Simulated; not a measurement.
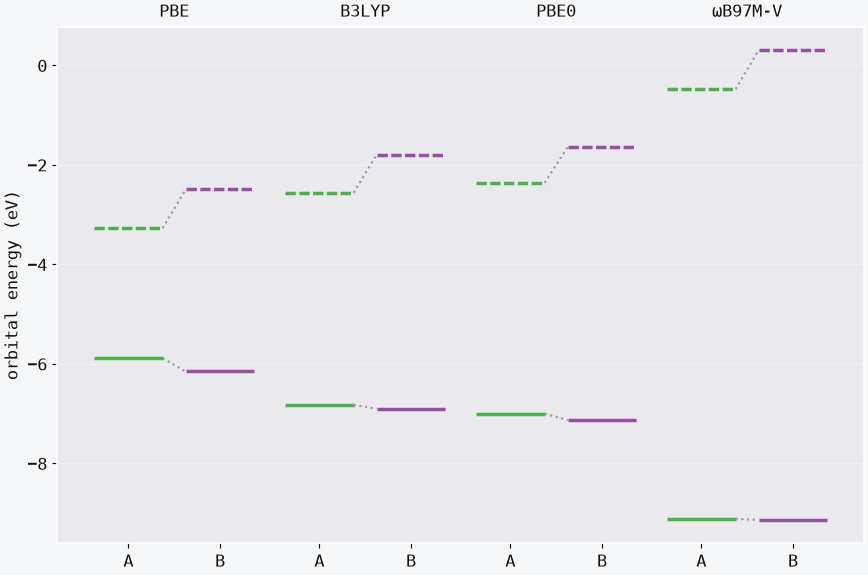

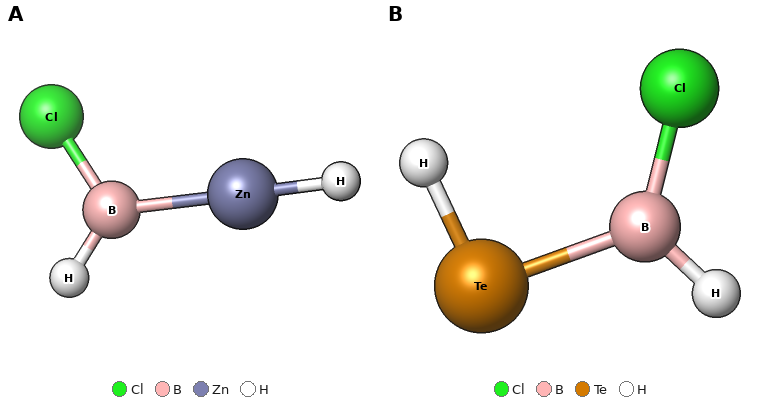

One change: A, ZnBH₂Cl (SMILES Cl[BH][ZnH]), becomes B, BH₂TeCl (SMILES ClB[TeH]). ZnH on B is replaced by TeH. HOMO (solid) and LUMO (dashed) computed in def2-TZVPP at PBE0-D4/def2-TZVP geometries, both minima by their frequencies, gas phase. Empty levels above zero depend strongly on the basis.

What does the change do to HOMO and LUMO?

Answer. PBE: the HOMO falls by 0.27 eV, the LUMO rises by 0.78 eV, and the separation goes from 2.62 to 3.66 eV. B3LYP: the HOMO falls by 0.08 eV, the LUMO rises by 0.76 eV, and the separation goes from 4.27 to 5.11 eV. PBE0: the HOMO falls by 0.13 eV, the LUMO rises by 0.71 eV, and the separation goes from 4.64 to 5.48 eV. ωB97M-V: the HOMO falls by 0.02 eV, the LUMO rises by 0.78 eV, and the separation goes from 8.64 to 9.44 eV.

Do the functionals agree on the effect?

Answer. They agree on the direction for both levels; the HOMO shift lies between −0.27 and −0.02 eV and the LUMO shift between 0.71 and 0.78 eV, while the separations themselves differ by up to 6.0 eV between functionals.

Caveats: core potentials past krypton; spin-orbit coupling is left out, and with Te it can shift these values.
